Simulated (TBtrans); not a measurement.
# Eigenchannels: CN in line between two Zr chains

The transmission of CN in line between two Zr chains is taken apart here into eigenchannels, independent ways through the junction (PBE in SIESTA and TBtrans, DZP basis). They are numbered by size at each energy, so that one number can stand for different waves at different energies. The atoms stand where they were built, without relaxation. Both spins are treated alike.

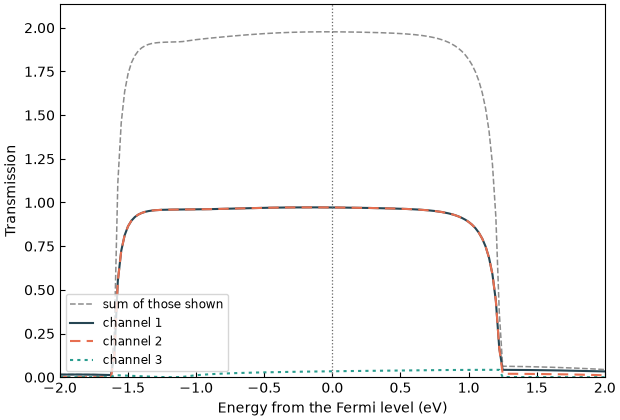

At the Fermi level channel 1, channel 2 and channel 3 pass 0.97, 0.97 and 0.03 of an electron wave for each spin. In this window channel 2 passes more than a tenth only between −1.60 and 1.23 eV. The leads are straight, evenly spaced chains, which a free chain of such atoms needn't be.

Unless a measurement is named, the values are calculated.

Cost of the run (TBtrans, transmission, PBE, Zr10CN, 12 atoms, k-mesh 1×1×2, basis DZP, transverse mesh 1×1): 2.6 s of wall time on 2 MPI ranks of Arm Neoverse V2, shared host. The earlier runs whose files it reads are not counted.
